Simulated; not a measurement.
**C$_{2}$H$_{4}$FGeN (SMILES C#[C][GeH]([NH2])[F]): density, localisation and related maps**

| atom | x (Å) | y (Å) | z (Å) |
| --- | --- | --- | --- |
| C | 2.2924 | 0.1722 | -0.6041 |
| C | 1.2206 | 0.1327 | -0.0545 |
| Ge | -0.4643 | 0.0702 | 0.8081 |
| N | -1.8022 | -0.2153 | -0.4587 |
| F | -0.4749 | -1.2408 | 1.9761 |
| H | 3.2335 | 0.2070 | -1.0867 |
| H | -0.7210 | 1.4142 | 1.5361 |
| H | -1.7258 | 0.5582 | -1.1563 |
| H | -1.5583 | -1.0984 | -0.9601 |

Not at a stationary point (largest force 1.1 eV/Å).

Method: SCF cam_b3lyp, Gaussian basis.

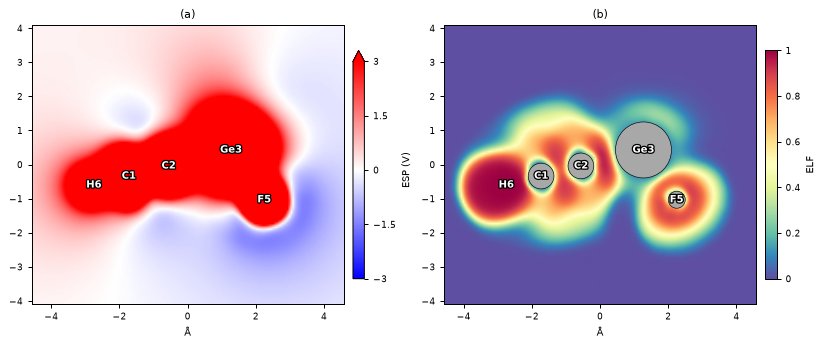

Figure 1. (a) molecular electrostatic potential; (b) ELF on the plane of atoms C2, Ge3 and F5. Grey discs cover the atomic cores in the ELF map.

**What does the map show?**

- The section cuts through C, Ge, F and H sites.
- C–C (1.21 Å): the ELF peaks at about 0.80 between the atoms (a multiple bond).
- Ge–F (1.76 Å): the ELF peaks at about 0.80 in the valence shell of F, 0.5 Å from its nucleus, and is about 0.25 at the midpoint.
- C–Ge (1.89 Å): the ELF peaks at about 0.95 in the valence shell of C, 0.7 Å from its nucleus, and is about 0.65 at the midpoint.
- C–H (1.06 Å): the ELF climbs to about 1 towards the hydrogen, as it does in any bond to H; a covalent bond by its length.
- The ELF also peaks beside F5, away from the bonds: lone-pair regions.
- In this plane, outside the dense part of the molecule, the potential is most negative (−1.5 V) near F5.

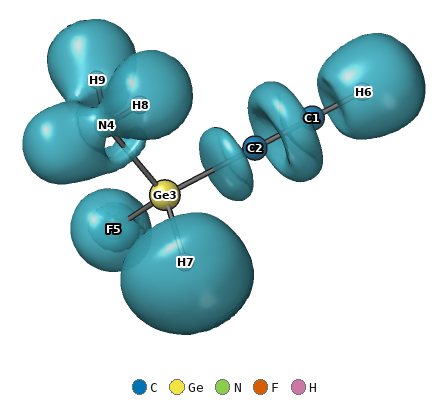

Figure 2. Isosurface of the ELF at 0.8 (cyan), seen at a tilt. Only the valence region is drawn (cores and ρ < 0.01 e/Å³ removed).

**What do the ELF domains correspond to?**

At this value the surface marks out one region between bonded C–C atoms (shared pairs), two regions around hydrogen nuclei, one lobe of the valence shell of C pointing towards Ge (polar bonds), one region wrapped around F (its valence shell) and one joined region spread over several atoms (H, N), in which their bonds and any lone pairs are merged.

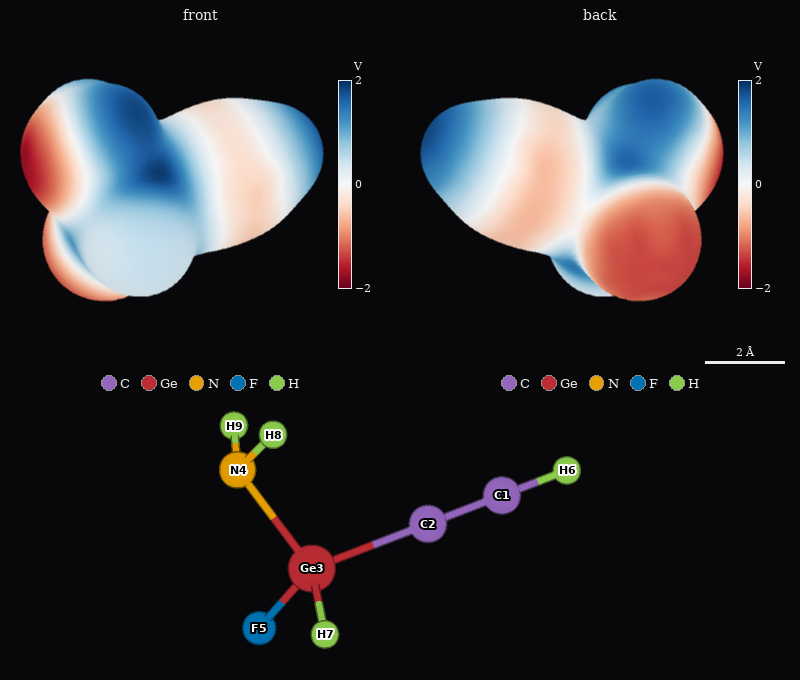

Figure 3. The molecular electrostatic potential painted on the density surface at 0.002 e/bohr³, seen from the front and from behind; red is negative and blue positive. The bare structure is drawn below in the same view.

**Describe the electrostatic potential map.**

The most negative region (about −1.7 V) lies over N4, the most positive (about +1.8 V) over Ge3, H6 and H8. N4 is a likely acceptor of a hydrogen bond.

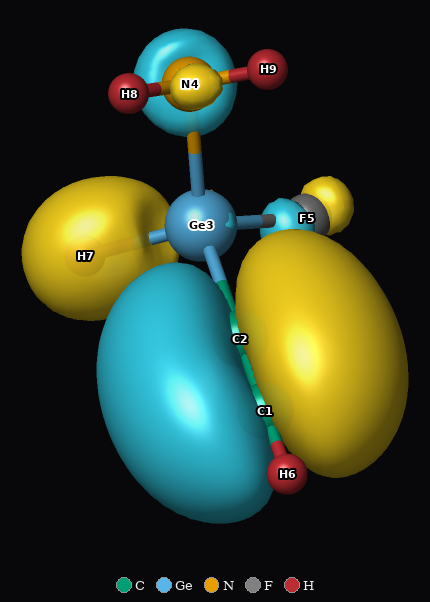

Figure 4. The HOMO−1 at ±0.08 Å⁻³ᐟ² (yellow and cyan are the two phases), seen at an oblique angle.

**Describe this orbital and give its energy.**

It lies mainly on C1 (about 40 %), C2 (about 40 %) and Ge3 (about 5 %); π-bonding across C1–C2. Its energy is −9.96 eV.

Cost: the run behind this (9 atoms in its input) took 5.1 s on one thread of Arm Neoverse V2. The host was shared with other jobs. The program was a development build.
